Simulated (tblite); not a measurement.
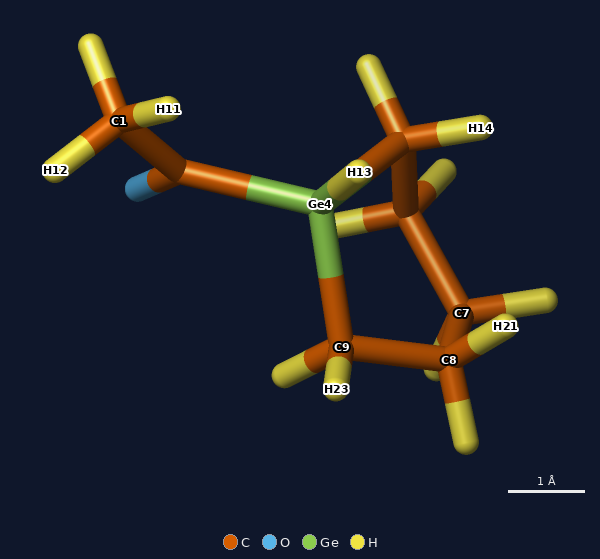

**Figure 1.** The starting structure (stick view, seen at a tilt; atoms are numbered from 1 in the order of the input). Sticks mark near contacts. Bond lengths as drawn: C–C 1.51 to 1.55 Å, C–Ge 1.92 to 1.96 Å, C–H 1.10 to 1.12 Å, C–O 1.22 Å and Ge–H 1.55 Å.

Geometry relaxation of C₇H₁₄GeO (part 1 of 2)

System: C₇H₁₄GeO, SMILES C[C](=O)[GeH]1[CH2]CCC[CH2]1.
Method: GFN2-xTB geometry optimisation, gas phase (tblite 0.8.0).

Output:
```
step      E/eV     max force
  0    -763.97265    2.110
  1    -764.08868    1.108
  2    -764.12404    1.046
  3    -764.14396    0.343
  4    -764.15748    0.367
  5    -764.17277    0.444
  6    -764.18364    0.300
  7    -764.19221    0.183
  8    -764.19829    0.204
  9    -764.20194    0.179
 10    -764.20382    0.089
 11    -764.20512    0.077
 12    -764.20654    0.118
 13    -764.20831    0.127
 14    -764.21030    0.108
 15    -764.21220    0.106
 16    -764.21373    0.086
 17    -764.21487    0.076
 18    -764.21578    0.065
 19    -764.21661    0.068
 20    -764.21742    0.059
 21    -764.21811    0.055
 22    -764.21865    0.045
 23    -764.21909    0.040
 24    -764.21949    0.048
 25    -764.21986    0.045
 26    -764.22017    0.035
 27    -764.22017    0.035
 28    -764.22031    0.036
 29    -764.22059    0.033
 30    -764.22069    0.030
 31    -764.22086    0.037
 32    -764.22099    0.030
 33    -764.22111    0.023
 34    -764.22123    0.025
 35    -764.22135    0.025
 36    -764.22147    0.022
 37    -764.22157    0.023
 38    -764.22169    0.024
 39    -764.22180    0.025
 40    -764.22188    0.020
 41    -764.22194    0.018
 42    -764.22198    0.016
 43    -764.22202    0.017
 44    -764.22207    0.016
 45    -764.22211    0.017
 46    -764.22216    0.014
 47    -764.22222    0.016
 48    -764.22227    0.018
 49    -764.22231    0.015
 50    -764.22233    0.012
 51    -764.22236    0.013
 52    -764.22240    0.014
 53    -764.22245    0.018
 54    -764.22249    0.018
 55    -764.22252    0.010
 56    -764.22254    0.009
 57    -764.22255    0.009
 58    -764.22256    0.011
 59    -764.22257    0.008
 60    -764.22259    0.009
 61    -764.22260    0.009
 62    -764.22262    0.014
 63    -764.22264    0.014
 64    -764.22266    0.010
 65    -764.22268    0.011
 66    -764.22271    0.014
 67    -764.22273    0.019
 68    -764.22276    0.016
 69    -764.22279    0.011
 70    -764.22281    0.010
 71    -764.22283    0.016
 72    -764.22285    0.019
 73    -764.22287    0.013
 74    -764.22290    0.011
 75    -764.22292    0.012
 76    -764.22295    0.020
 77    -764.22298    0.020
 78    -764.22300    0.011
 79    -764.22302    0.009
 80    -764.22303    0.014
 81    -764.22306    0.019
 82    -764.22310    0.020
 83    -764.22315    0.018
 84    -764.22319    0.015
 85    -764.22324    0.023
 86    -764.22331    0.032
 87    -764.22343    0.036
 88    -764.22361    0.032
 89    -764.22385    0.046
 90    -764.22418    0.059
 91    -764.22461    0.078
 92    -764.22054    0.335
 93    -764.22529    0.063
 94    -764.22571    0.072
 95    -764.22582    0.250
 96    -764.22733    0.049
 97    -764.22796    0.061
 98    -764.21586    0.631
 99    -764.22901    0.054
100    -764.22976    0.055
101    -764.21997    0.615
102    -764.23150    0.059
103    -764.23264    0.060
104    -764.21959    0.667
105    -764.23441    0.058
106    -764.23561    0.057
107    -764.22015    0.713
108    -764.23765    0.057
109    -764.23901    0.072
110    -764.22894    0.630
111    -764.24156    0.074
112    -764.24294    0.087
113    -764.24328    0.333
114    -764.24589    0.102
115    -764.24675    0.098
116    -764.24876    0.112
117    -764.24946    0.062
118    -764.25014    0.052
119    -764.25082    0.052
120    -764.25187    0.051
121    -764.25265    0.054
122    -764.25337    0.081
123    -764.25409    0.065
124    -764.25475    0.075
125    -764.25562    0.089
126    -764.25627    0.084
127    -764.25735    0.078
128    -764.25859    0.069
129    -764.26000    0.065
130    -764.26083    0.076
131    -764.25439    0.403
132    -764.26137    0.044
133    -764.26164    0.030
134    -764.26218    0.058
135    -764.26231    0.040
136    -764.26259    0.025
137    -764.26276    0.032
138    -764.26303    0.032
139    -764.26324    0.036
140    -764.26343    0.040
141    -764.26364    0.030
142    -764.26380    0.022
143    -764.26397    0.028
144    -764.26410    0.024
145    -764.26421    0.035
146    -764.26432    0.023
147    -764.26445    0.020
148    -764.26455    0.022
149    -764.26463    0.020
150    -764.26473    0.015
151    -764.26482    0.016
152    -764.26489    0.017
153    -764.26494    0.018
154    -764.26497    0.016
155    -764.26499    0.013
156    -764.26501    0.009
157    -764.26502    0.008
158    -764.26503    0.006
159    -764.26504    0.006
160    -764.26505    0.008
161    -764.26506    0.010
162    -764.26507    0.009
163    -764.26507    0.006
164    -764.26508    0.006
165    -764.26509    0.006
166    -764.26510    0.005
167    -764.26510    0.005
168    -764.26511    0.006
169    -764.26512    0.008
170    -764.26513    0.007
171    -764.26514    0.006
172    -764.26515    0.005
173    -764.26515    0.006
174    -764.26516    0.005
175    -764.26516    0.005
176    -764.26517    0.003
```

Trajectory as extended XYZ (Å, eV, eV/Å), 12 frames, from step=0 to step=176:
```
23
Properties=species:S:1:pos:R:3:forces:R:3 step=0 energy=-763.97265
C     3.6086   -0.1831   -0.2388    0.2220   0.5350   0.3450
C     2.1643   -0.5672   -0.4350    1.4570  -1.3530  -0.7060
O     1.9020   -1.5961   -1.0307   -0.2610   0.5020   0.2540
Ge    0.7525    0.5264    0.2772   -0.0810   0.8380   0.9600
C    -0.3929   -0.5262    1.4647   -0.3430  -0.1450   0.2240
C    -1.4748   -1.2002    0.6043   -0.0090  -0.1090   0.2140
C    -2.4674   -0.2090   -0.0478   -0.3960  -0.1070   0.1730
C    -1.8758    1.1394   -0.5277   -0.4240   0.1010  -0.0110
C    -0.4732    1.0186   -1.1283   -0.4250   0.6060  -0.7640
H     4.1303   -0.9793    0.3231   -0.1940   0.3730  -0.4370
H     3.6727    0.7661    0.3323    0.0200  -0.5300  -0.3220
H     4.0767   -0.0435   -1.2271   -0.0880  -0.1900   0.4730
H     1.2984    1.7636    1.0390   -0.0130  -0.2340  -0.2150
H    -0.8561    0.1398    2.2105    0.1350  -0.3740  -0.1270
H     0.2179   -1.2823    1.9785   -0.4050   0.1540   0.0140
H    -0.9824   -1.8027   -0.1756   -0.0970   0.2160   0.1950
H    -2.0364   -1.9065    1.2494    0.1260   0.2930  -0.3910
H    -2.9481   -0.7315   -0.9059    0.3010   0.3410   0.4830
H    -3.2779    0.0129    0.6913    0.5350  -0.0920  -0.5410
H    -2.5589    1.5644   -1.2919    0.2220  -0.1810   0.3830
H    -1.8619    1.8607    0.3203    0.0990  -0.4180  -0.4340
H    -0.4650    0.2567   -1.9304   -0.0050   0.4740   0.2710
H    -0.1574    2.0060   -1.5413   -0.3760  -0.6980  -0.0420
23
Properties=species:S:1:pos:R:3:forces:R:3 step=16 energy=-764.21373
C     3.6755   -0.1904   -0.2416   -0.0060   0.0010   0.0020
C     2.2474   -0.6051   -0.4405    0.0010  -0.0670  -0.0300
O     1.9336   -1.6027   -1.0409    0.0320   0.0370   0.0270
Ge    0.7525    0.5441    0.3033    0.0580   0.0250   0.0580
C    -0.4420   -0.5126    1.5019    0.0040   0.0060  -0.0100
C    -1.4807   -1.1781    0.6061    0.0070   0.0150  -0.0490
C    -2.4757   -0.2063   -0.0411   -0.0190   0.0080  -0.0120
C    -1.9080    1.1347   -0.5227    0.0030   0.0060   0.0260
C    -0.5197    1.0371   -1.1434    0.0070  -0.0380   0.0340
H     4.2096   -0.9752    0.2940   -0.0230   0.0210  -0.0380
H     3.7286    0.7400    0.3178    0.0140   0.0010  -0.0050
H     4.1517   -0.0682   -1.2147   -0.0150  -0.0160   0.0490
H     1.3348    1.7710    1.0151   -0.0030   0.0160  -0.0030
H    -0.9187    0.1127    2.2561    0.0010   0.0560  -0.0210
H     0.1248   -1.2818    2.0264   -0.0050   0.0050   0.0260
H    -0.9430   -1.7229   -0.1730   -0.0210  -0.0220  -0.0580
H    -2.0514   -1.9168    1.1773    0.0180   0.0150  -0.0130
H    -2.9344   -0.7210   -0.8875    0.0010  -0.0250  -0.0450
H    -3.2768    0.0125    0.6677   -0.0230   0.0070   0.0570
H    -2.6078    1.5679   -1.2431   -0.0170  -0.0320  -0.0110
H    -1.8564    1.8322    0.3176    0.0070  -0.0020   0.0680
H    -0.4910    0.2693   -1.9156   -0.0450  -0.0110  -0.0380
H    -0.2579    1.9866   -1.6089    0.0230  -0.0060  -0.0140
23
Properties=species:S:1:pos:R:3:forces:R:3 step=32 energy=-764.22099
C     3.6880   -0.1920   -0.2390    0.0040  -0.0110  -0.0040
C     2.2617   -0.6104   -0.4384   -0.0020   0.0210   0.0110
O     1.9522   -1.6096   -1.0357    0.0050  -0.0220  -0.0070
Ge    0.7621    0.5396    0.3021    0.0060   0.0170  -0.0130
C    -0.4499   -0.5024    1.4939    0.0010   0.0050  -0.0100
C    -1.4769   -1.1764    0.5881    0.0020  -0.0010  -0.0040
C    -2.4867   -0.2079   -0.0397    0.0300  -0.0020   0.0010
C    -1.9126    1.1365   -0.5037    0.0050  -0.0150   0.0070
C    -0.5280    1.0254   -1.1349   -0.0100  -0.0090   0.0080
H     4.2219   -0.9793    0.2907   -0.0030  -0.0020   0.0080
H     3.7488    0.7380    0.3200   -0.0180  -0.0020   0.0010
H     4.1641   -0.0731   -1.2111   -0.0060   0.0060   0.0000
H     1.3367    1.7783    1.0011   -0.0020   0.0000   0.0010
H    -0.9383    0.1488    2.2189   -0.0090   0.0060  -0.0040
H     0.0990   -1.2608    2.0516   -0.0050   0.0050   0.0070
H    -0.9392   -1.7054   -0.2030   -0.0040   0.0050  -0.0070
H    -2.0331   -1.9296    1.1526   -0.0070  -0.0080   0.0020
H    -2.9431   -0.7151   -0.8937   -0.0040   0.0140   0.0110
H    -3.2839   -0.0005    0.6796    0.0130  -0.0090  -0.0070
H    -2.6119    1.5788   -1.2192    0.0010   0.0080   0.0130
H    -1.8525    1.8208    0.3482    0.0060  -0.0100   0.0040
H    -0.5224    0.2553   -1.9061   -0.0050  -0.0110  -0.0090
H    -0.2609    1.9677   -1.6119    0.0040   0.0150  -0.0080
23
Properties=species:S:1:pos:R:3:forces:R:3 step=48 energy=-764.22227
C     3.6824   -0.1935   -0.2328    0.0100  -0.0030  -0.0010
C     2.2592   -0.6168   -0.4377    0.0020   0.0020   0.0050
O     1.9540   -1.6217   -1.0278    0.0040  -0.0170  -0.0060
Ge    0.7620    0.5389    0.2903   -0.0040   0.0130  -0.0010
C    -0.4500   -0.4965    1.4866    0.0050   0.0030  -0.0010
C    -1.4701   -1.1801    0.5811   -0.0030   0.0030  -0.0020
C    -2.4814   -0.2100   -0.0389   -0.0050   0.0030  -0.0040
C    -1.9076    1.1364   -0.4945    0.0020   0.0010  -0.0010
C    -0.5320    1.0233   -1.1434    0.0070  -0.0020   0.0070
H     4.2192   -0.9786    0.2966    0.0050  -0.0080   0.0030
H     3.7340    0.7355    0.3284   -0.0040   0.0040   0.0070
H     4.1591   -0.0671   -1.2034    0.0060   0.0010  -0.0070
H     1.3357    1.7774    0.9905    0.0010   0.0030  -0.0080
H    -0.9478    0.1621    2.1987    0.0010  -0.0020   0.0060
H     0.0968   -1.2452    2.0586    0.0010  -0.0030   0.0040
H    -0.9318   -1.7035   -0.2133    0.0030   0.0010   0.0010
H    -2.0223   -1.9373    1.1442   -0.0050  -0.0050  -0.0010
H    -2.9437   -0.7096   -0.8934   -0.0010  -0.0030  -0.0130
H    -3.2749   -0.0065    0.6846   -0.0070  -0.0010   0.0110
H    -2.6138    1.5933   -1.1934   -0.0070   0.0020   0.0020
H    -1.8308    1.8083    0.3658   -0.0030   0.0030   0.0010
H    -0.5359    0.2528   -1.9145   -0.0010  -0.0020   0.0020
H    -0.2650    1.9651   -1.6222   -0.0090   0.0070  -0.0040
23
Properties=species:S:1:pos:R:3:forces:R:3 step=64 energy=-764.22266
C     3.6861   -0.1976   -0.2264    0.0000   0.0000   0.0020
C     2.2637   -0.6237   -0.4356    0.0020   0.0050   0.0010
O     1.9623   -1.6352   -1.0161    0.0010  -0.0040   0.0000
Ge    0.7630    0.5404    0.2799   -0.0050  -0.0060  -0.0010
C    -0.4475   -0.4923    1.4822    0.0000  -0.0010  -0.0010
C    -1.4678   -1.1777    0.5777   -0.0010  -0.0030   0.0010
C    -2.4835   -0.2104   -0.0394    0.0020   0.0030  -0.0010
C    -1.9117    1.1386   -0.4879    0.0010   0.0040  -0.0060
C    -0.5401    1.0257   -1.1458    0.0030  -0.0020   0.0020
H     4.2266   -0.9845    0.2972   -0.0020  -0.0020  -0.0020
H     3.7330    0.7279    0.3412    0.0010  -0.0010   0.0050
H     4.1632   -0.0613   -1.1959   -0.0060   0.0000   0.0010
H     1.3400    1.7825    0.9695    0.0030   0.0070   0.0060
H    -0.9463    0.1653    2.1945    0.0090   0.0030   0.0030
H     0.0997   -1.2409    2.0543    0.0040   0.0030  -0.0010
H    -0.9286   -1.6976   -0.2184   -0.0010  -0.0050   0.0000
H    -2.0168   -1.9378    1.1398    0.0000  -0.0070   0.0040
H    -2.9415   -0.7078   -0.8978   -0.0030   0.0010   0.0010
H    -3.2789   -0.0129    0.6842   -0.0010  -0.0040   0.0010
H    -2.6212    1.6003   -1.1801   -0.0070   0.0050  -0.0050
H    -1.8309    1.8052    0.3762    0.0040   0.0000  -0.0020
H    -0.5510    0.2538   -1.9156    0.0010   0.0050  -0.0050
H    -0.2767    1.9671   -1.6276   -0.0040  -0.0010   0.0000
```

The GFN2-xTB geometry optimisation behind this (23 atoms in its input) took 1.6 s of wall time on one thread of Arm Neoverse V1. The host was shared, so the time is rough.
